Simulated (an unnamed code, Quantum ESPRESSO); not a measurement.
# BeCo in the Bh ordering: electron–phonon coupling with Quantum ESPRESSO, part 4 of 6

Each step names its level of theory.

So far, highest frequency, solved or plainly interpolated (cm⁻¹): step 4 (phonons and couplings with ph.x: Fermi–Dirac smearing of …) 591. The relaxed cell has a = 2.441, c = 3.525 Å (conventional setting).

The structure was built from a prototype and need not be the compound's stable phase.

## 6. Phonons and couplings with ph.x: Fermi–Dirac smearing of 0.1 eV (run 2)

Level of this step: DFT PBE, scalar-relativistic, plane waves, GBRV ultrasoft pseudopotentials (Quantum ESPRESSO).

ph.x gives each mode's frequency and linewidth; λ of a mode follows from Gaussian double-delta sums over the k mesh, here at four widths.

ph.in reads:

```
phonons and couplings
 &inputph
    prefix='x',
    outdir='./tmp',
    tr2_ph=1.0d-15,
    fildyn='x.dyn',
    fildvscf='dvscf',
    ldisp=.true.,
    nq1=2,
    nq2=2,
    nq3=2,
    electron_phonon='simple',
    el_ph_ngauss=0,
    el_ph_sigma=0.00734986,
    el_ph_nsigma=4,
    alpha_mix(1)=0.5,
    amass(1)=9.0122,
    amass(2)=58.9332,
 /
```

Launch:

```bash
$ OMP_NUM_THREADS=1 mpirun -n 4 ph.x -nk 4 -in ph.in > ph.x.log
```

The log of the run:

```text
[banner, memory and clock lines left out]
Program PHONON v.7.5

     ./tmp/x.save/

     IMPORTANT: XC functional enforced from input :
     Exchange-correlation= PBE
                           (   1   4   3   4   0   0   0)
     Any further DFT definition will be discarded
     Please, verify this is what you really want

     G-vector sticks info

     Check: negative core charge=   -0.000043
     Reading collected, re-writing distributed wavefunctions in ./tmp/

     Dynamical matrices for ( 2, 2, 2)  uniform grid of q-points
     (   4 q-points):
       N         xq(1)         xq(2)         xq(3)
       1   0.000000000   0.000000000   0.000000000
       2   0.000000000   0.000000000  -0.346161314
       3   0.000000698  -0.577350269   0.000000000
       4   0.000000698  -0.577350269  -0.346161314

     Number and degeneracy of irreps per q-point
       N         xq(1)         xq(2)         xq(3)   N irreps
Eigenvectors exchange needed    1    3
Eigenvectors exchange needed    3    4
       1   0.000000000   0.000000000   0.000000000       4
        2   2   1   1
       2   0.000000000   0.000000000  -0.346161314       4
        1   1   2   2
       3   0.000000698  -0.577350269   0.000000000       6
     No degeneracy
       4   0.000000698  -0.577350269  -0.346161314       6
     No degeneracy

     Saving dvscf to file. Distribute only q points, not irreducible representations.

     Calculation of q =    0.0000000   0.0000000   0.0000000

     phonons and couplings

     bravais-lattice index     =            0
     lattice parameter (alat)  =       4.6121  a.u.
     unit-cell volume          =     122.7210 (a.u.)^3
     number of atoms/cell      =            2
     number of atomic types    =            2
     kinetic-energy cut-off    =      25.0000  Ry
     charge density cut-off    =     200.0000  Ry
     convergence threshold     =      1.0E-15
     beta                      =       0.5000
     number of iterations used =            4
     Exchange-correlation= PBE
                           (   1   4   3   4   0   0   0)

     celldm(1)=    4.61210  celldm(2)=    0.00000  celldm(3)=    0.00000
     celldm(4)=    0.00000  celldm(5)=    0.00000  celldm(6)=    0.00000

     crystal axes: (cart. coord. in units of alat)
               a(1) = (  1.0000  0.0000  0.0000 )
               a(2) = ( -0.5000  0.8660  0.0000 )
               a(3) = (  0.0000  0.0000  1.4444 )

     reciprocal axes: (cart. coord. in units 2 pi/alat)
               b(1) = (  1.0000  0.5774 -0.0000 )
               b(2) = ( -0.0000  1.1547  0.0000 )
               b(3) = (  0.0000 -0.0000  0.6923 )

     Atoms inside the unit cell:

     Cartesian axes

     site n.  atom      mass           positions (alat units)
        1  Be      9.0122   tau(    1) = (   -0.00000    0.57735    0.36110  )
        2  Co     58.9332   tau(    2) = (    0.50000    0.28868    1.08331  )

     Computing dynamical matrix for
                    q = (   0.0000000   0.0000000   0.0000000 )

      7 Sym.Ops. (with q -> -q+G )

     G cutoff =  107.7626  (   5903 G-vectors)     FFT grid: ( 24, 24, 30)
     G cutoff =   53.8813  (   2091 G-vectors)  smooth grid: ( 15, 15, 24)

     number of k points=   144  Fermi-Dirac smearing, width (Ry)=  0.0073

     PseudoPot. # 1 for Be read from file:
     ./pseudo/Be.upf
     Pseudo is Ultrasoft, Zval =  4.0
     Using radial grid of  769 points,  6 beta functions with:
                l(1) =   0
                l(2) =   0
                l(3) =   0
                l(4) =   1
                l(5) =   1
                l(6) =   2
     Q(r) pseudized with 10 coefficients,  rinner =    1.000   1.000   1.000
                                                       1.000   1.000

     PseudoPot. # 2 for Co read from file:
     ./pseudo/Co.upf
     Pseudo is Ultrasoft + core correction, Zval = 17.0
     Using radial grid of  863 points,  6 beta functions with:
                l(1) =   0
                l(2) =   0
                l(3) =   1
                l(4) =   1
                l(5) =   2
                l(6) =   2
     Q(r) pseudized with  8 coefficients,  rinner =    1.200   1.200   1.200
                                                       1.200   1.200

     Mode symmetry, C_3h (-6)   point group:

     Atomic displacements:
     There are    4 irreducible representations

     Representation     1      2 modes -  To be done

     Representation     2      2 modes -  To be done

     Representation     3      1 modes -  To be done

     Representation     4      1 modes -  To be done

     Alpha used in Ewald sum =   1.9000

     Representation #   1 modes #   1   2

     Self-consistent Calculation

     Pert. #  1: Fermi energy shift (Ry) =     1.1565E-18     0.0000E+00
     Pert. #  2: Fermi energy shift (Ry) =     1.5902E-18     0.0000E+00

      thresh= 1.000E-02 alpha_mix =  0.500 |ddv_scf|^2 =  3.324E-05

     Pert. #  1: Fermi energy shift (Ry) =     2.8912E-19     0.0000E+00
     Pert. #  2: Fermi energy shift (Ry) =     5.7824E-19     0.0000E+00

      thresh= 5.765E-04 alpha_mix =  0.500 |ddv_scf|^2 =  2.864E-06

     Pert. #  1: Fermi energy shift (Ry) =     2.8912E-19     0.0000E+00
     Pert. #  2: Fermi energy shift (Ry) =     1.8070E-19     0.0000E+00

      thresh= 1.692E-04 alpha_mix =  0.500 |ddv_scf|^2 =  2.049E-09

     Pert. #  1: Fermi energy shift (Ry) =     4.3368E-19     0.0000E+00
     Pert. #  2: Fermi energy shift (Ry) =    -1.0842E-19     0.0000E+00

      thresh= 4.527E-06 alpha_mix =  0.500 |ddv_scf|^2 =  6.532E-11

     Pert. #  1: Fermi energy shift (Ry) =     2.8912E-19     0.0000E+00
     Pert. #  2: Fermi energy shift (Ry) =     1.0842E-19     0.0000E+00

      thresh= 8.082E-07 alpha_mix =  0.500 |ddv_scf|^2 =  2.389E-12

     Pert. #  1: Fermi energy shift (Ry) =     2.8912E-19     0.0000E+00
     Pert. #  2: Fermi energy shift (Ry) =     1.4456E-19     0.0000E+00

      thresh= 1.546E-07 alpha_mix =  0.500 |ddv_scf|^2 =  9.098E-14

     Pert. #  1: Fermi energy shift (Ry) =     4.3368E-19     0.0000E+00
     Pert. #  2: Fermi energy shift (Ry) =     2.8912E-19     0.0000E+00

      thresh= 3.016E-08 alpha_mix =  0.500 |ddv_scf|^2 =  6.065E-15

     Pert. #  1: Fermi energy shift (Ry) =     4.3368E-19     0.0000E+00
     Pert. #  2: Fermi energy shift (Ry) =     1.8070E-19     0.0000E+00

      thresh= 7.788E-09 alpha_mix =  0.500 |ddv_scf|^2 =  2.028E-17

     End of self-consistent calculation

     Convergence has been achieved

     Representation #   2 modes #   3   4

     Self-consistent Calculation

[...]
thresh= 1.000E-02 alpha_mix =  0.500 |ddv_scf|^2 =  8.011E-07

[...]
1.200   1.200

     atomic species   valence    mass     pseudopotential
     Be                4.00     9.01220     Be( 1.00)
     Co               17.00    58.93320     Co( 1.00)

     Starting magnetic structure
     atomic species   magnetization
     Be             -0.003
     Co              0.008

      6 Sym. Ops. (no inversion) found

   Cartesian axes

     site n.     atom                  positions (alat units)
         1        Be     tau(   1) = (  -0.0000007   0.5773503   0.3611033  )
         2        Co     tau(   2) = (   0.4999997   0.2886757   1.0833100  )

     number of k points=   416  Fermi-Dirac smearing, width (Ry)=  0.0073

     Number of k-points >= 100: set verbosity='high' to print them.

     Dense  grid:     5903 G-vectors     FFT dimensions: (  24,  24,  30)

     Smooth grid:     2091 G-vectors     FFT dimensions: (  15,  15,  24)

     Check: negative core charge=   -0.000043

     The potential is recalculated from file :
     ./tmp/_ph0/x.q_4/x.save/charge-density

     Starting wfcs are   18 atomic +    2 random wfcs

     Band Structure Calculation
     Davidson diagonalization with overlap

     ethr =  4.76E-11,  avg # of iterations = 10.7

     End of band structure calculation

     Number of k-points >= 100: set verbosity='high' to print the bands.

     the Fermi energy is    14.2199 ev

     Writing config to output data dir ./tmp/_ph0/x.q_4/x.save/ :
     XML data file

     phonons and couplings

     bravais-lattice index     =            0
     lattice parameter (alat)  =       4.6121  a.u.
     unit-cell volume          =     122.7210 (a.u.)^3
     number of atoms/cell      =            2
     number of atomic types    =            2
     kinetic-energy cut-off    =      25.0000  Ry
     charge density cut-off    =     200.0000  Ry
     convergence threshold     =      1.0E-15
     beta                      =       0.5000
     number of iterations used =            4
     Exchange-correlation= PBE
                           (   1   4   3   4   0   0   0)

     celldm(1)=    4.61210  celldm(2)=    0.00000  celldm(3)=    0.00000
     celldm(4)=    0.00000  celldm(5)=    0.00000  celldm(6)=    0.00000

     crystal axes: (cart. coord. in units of alat)
               a(1) = (  1.0000  0.0000  0.0000 )
               a(2) = ( -0.5000  0.8660  0.0000 )
               a(3) = (  0.0000  0.0000  1.4444 )

     reciprocal axes: (cart. coord. in units 2 pi/alat)
               b(1) = (  1.0000  0.5774 -0.0000 )
               b(2) = ( -0.0000  1.1547  0.0000 )
               b(3) = (  0.0000 -0.0000  0.6923 )

     Atoms inside the unit cell:

     Cartesian axes

     site n.  atom      mass           positions (alat units)
        1  Be      9.0122   tau(    1) = (   -0.00000    0.57735    0.36110  )
        2  Co     58.9332   tau(    2) = (    0.50000    0.28868    1.08331  )

     Computing dynamical matrix for
                    q = (   0.0000007  -0.5773503  -0.3461613 )

      3 Sym.Ops. (with q -> -q+G )

     G cutoff =  107.7626  (   5903 G-vectors)     FFT grid: ( 24, 24, 30)
     G cutoff =   53.8813  (   2091 G-vectors)  smooth grid: ( 15, 15, 24)

     number of k points=   832  Fermi-Dirac smearing, width (Ry)=  0.0073

     PseudoPot. # 1 for Be read from file:
     ./pseudo/Be.upf
     Pseudo is Ultrasoft, Zval =  4.0
     Using radial grid of  769 points,  6 beta functions with:
[...]
l(5) =   1
                l(6) =   2
     Q(r) pseudized with 10 coefficients,  rinner =    1.000   1.000   1.000
                                                       1.000   1.000

     PseudoPot. # 2 for Co read from file:
     ./pseudo/Co.upf
     Pseudo is Ultrasoft + core correction, Zval = 17.0
     Using radial grid of  863 points,  6 beta functions with:
                l(1) =   0
                l(2) =   0
                l(3) =   1
                l(4) =   1
                l(5) =   2
                l(6) =   2
     Q(r) pseudized with  8 coefficients,  rinner =    1.200   1.200   1.200
                                                       1.200   1.200

     Atomic displacements:
     There are    6 irreducible representations

     Representation     1      1 modes -  To be done

     Representation     2      1 modes -  To be done

     Representation     3      1 modes -  To be done

     Representation     4      1 modes -  To be done

     Representation     5      1 modes -  To be done

     Representation     6      1 modes -  To be done

     Alpha used in Ewald sum =   1.9000

     Representation #   1 mode #   1

     Self-consistent Calculation

[...]
End of self-consistent calculation

     Convergence has been achieved

     Representation #   2 mode #   2

     Self-consistent Calculation

[...]
End of self-consistent calculation

     Convergence has been achieved

     Representation #   3 mode #   3

     Self-consistent Calculation

[...]
End of self-consistent calculation

     Convergence has been achieved

     Representation #   4 mode #   4

     Self-consistent Calculation

[...]
End of self-consistent calculation

     Convergence has been achieved

     Representation #   5 mode #   5

     Self-consistent Calculation

[...]
End of self-consistent calculation

     Convergence has been achieved

     Representation #   6 mode #   6

     Self-consistent Calculation

[...]
thresh= 1.296E-04 alpha_mix =  0.500 |ddv_scf|^2 =  1.071E-04

      thresh= 1.035E-03 alpha_mix =  0.500 |ddv_scf|^2 =  2.944E-07

      thresh= 5.426E-05 alpha_mix =  0.500 |ddv_scf|^2 =  1.322E-09

      thresh= 3.636E-06 alpha_mix =  0.500 |ddv_scf|^2 =  4.985E-10

      thresh= 2.233E-06 alpha_mix =  0.500 |ddv_scf|^2 =  1.945E-11

      thresh= 4.411E-07 alpha_mix =  0.500 |ddv_scf|^2 =  1.305E-13

      thresh= 3.612E-08 alpha_mix =  0.500 |ddv_scf|^2 =  1.207E-15

      thresh= 3.474E-09 alpha_mix =  0.500 |ddv_scf|^2 =  5.218E-17

     End of self-consistent calculation

     Convergence has been achieved

     Number of q in the star =    3
     List of q in the star:
          1   0.000000698  -0.577350269  -0.346161314
          2  -0.500000349   0.288674530  -0.346161314
          3   0.499999651   0.288675739  -0.346161314

     Diagonalizing the dynamical matrix

     q = (    0.000000698  -0.577350269  -0.346161314 )

 **************************************************************************
     freq (    1) =       4.714921 [THz] =     157.272852 [cm-1]
     freq (    2) =       8.395749 [THz] =     280.052045 [cm-1]
     freq (    3) =      10.575565 [THz] =     352.762884 [cm-1]
     freq (    4) =      11.835953 [THz] =     394.804904 [cm-1]
     freq (    5) =      13.797600 [THz] =     460.238387 [cm-1]
     freq (    6) =      18.095161 [THz] =     603.589601 [cm-1]
 **************************************************************************

     Gaussian Broadening:   0.007 Ry, ngauss=   0
     DOS =  8.256074 states/spin/Ry/Unit Cell at Ef= 14.147048 eV
     double delta at Ef = 29.173499
[...]
Gaussian Broadening:   0.015 Ry, ngauss=   0
     DOS =  7.745831 states/spin/Ry/Unit Cell at Ef= 14.197028 eV
     double delta at Ef = 61.082206
[...]
Gaussian Broadening:   0.022 Ry, ngauss=   0
     DOS =  8.621925 states/spin/Ry/Unit Cell at Ef= 14.241875 eV
     double delta at Ef =100.668132
[...]
lambda(    5)=  0.0025   gamma=    3.85 GHz
     lambda(    6)=  0.0034   gamma=    9.22 GHz

     Gaussian Broadening:   0.029 Ry, ngauss=   0
     DOS =  9.904258 states/spin/Ry/Unit Cell at Ef= 14.272144 eV
     double delta at Ef =152.977667
     lambda(    1)=  0.0556   gamma=   11.68 GHz
     lambda(    2)=  0.0081   gamma=    5.42 GHz
     lambda(    3)=  0.0698   gamma=   73.78 GHz
     lambda(    4)=  0.0018   gamma=    2.33 GHz
     lambda(    5)=  0.0040   gamma=    7.25 GHz
     lambda(    6)=  0.0052   gamma=   16.02 GHz
```

Numbers from this step:

```yaml
highest_frequency_solved_or_plainly_interpolated: 612.8 cm⁻¹
omega_log_against_width: 28.66, 29.14, 30.45, 31.3 meV, at widths 0.1 to 0.4 eV
```

As ph.x prints them, no sum rule imposed; at the zone centre the sum is no linewidth. Double-delta sums:

```tsv
q1	q2	q3	star	mode	omega (meV)	lambda_q, sigma 0.1 eV	lambda_q, sigma 0.2 eV	lambda_q, sigma 0.3 eV	lambda_q, sigma 0.4 eV	half width at sigma 0.2 (meV)
0	0	0	1	1	1.764	0	0	0	0	4.14e-5
0	0	0	1	2	1.764	0	0	0	0	4.14e-5
0	0	0	1	3	5.64	0	1.00e-4	0.0032	0.0101	0
0	0	0	1	4	41.67	0.239	0.0779	0.0466	0.0326	0.242
0	0	0	1	5	41.67	0.239	0.0779	0.0466	0.0326	0.242
0	0	0	1	6	72.64	1.00e-4	5.00e-4	0.0032	0.0077	0.004342
0	0	0.5	1	1	14.57	0.0467	0.0439	0.0383	0.0371	0.01667
0	0	0.5	1	2	14.57	0.0467	0.0439	0.0383	0.0371	0.01667
0	0	0.5	1	3	19.85	0.1009	0.0872	0.0672	0.0624	0.06146
0	0	0.5	1	4	39.32	0.0032	0.0045	0.0047	0.0052	0.01249
0	0	0.5	1	5	39.32	0.0032	0.0045	0.0047	0.0052	0.01249
0	0	0.5	1	6	75.98	0.0962	0.0648	0.0456	0.0396	0.6687
0	0.5	0	3	1	22.66	2.377	0.6326	0.2877	0.2027	0.581
0	0.5	0	3	2	23.04	0.0066	0.0151	0.025	0.038	0.01435
0	0.5	0	3	3	47.3	0.2273	0.0911	0.0798	0.0879	0.3644
0	0.5	0	3	4	48.46	0.0722	0.0212	0.0119	0.0103	0.089
0	0.5	0	3	5	58.3	0.5719	0.1574	0.0838	0.0702	0.9568
0	0.5	0	3	6	73.44	0.0032	0.0018	0.0023	0.0035	0.01745
0	0.5	0.5	3	1	19.5	0.0045	0.0258	0.0408	0.0556	0.01758
0	0.5	0.5	3	2	34.72	3.00e-4	0.0026	0.0046	0.0081	0.005583
0	0.5	0.5	3	3	43.74	0.0045	0.0365	0.0581	0.0698	0.125
0	0.5	0.5	3	4	48.95	2.00e-4	4.00e-4	0.001	0.0018	0.001861
0	0.5	0.5	3	5	57.06	1.00e-4	6.00e-4	0.0025	0.004	0.003722
0	0.5	0.5	3	6	74.84	1.00e-4	0.0014	0.0034	0.0052	0.0141
```

Mean over the q mesh without its centre; few wavevectors enter, so none of the widths can be taken as converged. The coupling constant λ, lambda by Gaussian width:

```tsv
Gaussian width (eV)	coupling constant λ, lambda
0.100	1.44
0.200	0.458
0.300	0.286
0.400	0.265
```

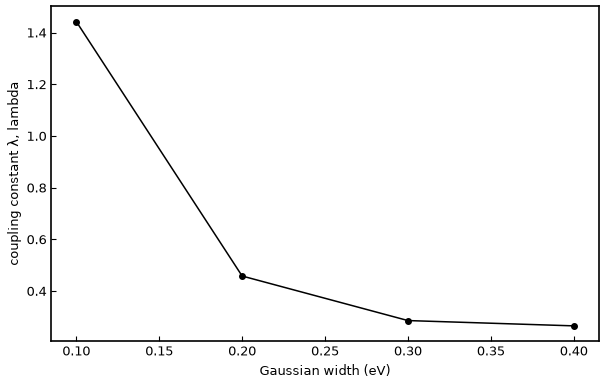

Coupling constant λ, lambda, plotted against Gaussian width.

The acoustic modes at the zone centre come out at up to 45 cm⁻¹, so the sum rule is broken and the other frequencies and the couplings of this run are in doubt.

(Part 4 of 6 ends here.)

[Logs are printed without paths, hosts, clocks, repeated set-up lines and the standing remarks that a program may print on its own settings, such as how far it seeks lower states.]

[Hosts, paths, dates, database ids (printed as entryN), source tags and the programs' standing remarks are cut or masked in the printed files.]
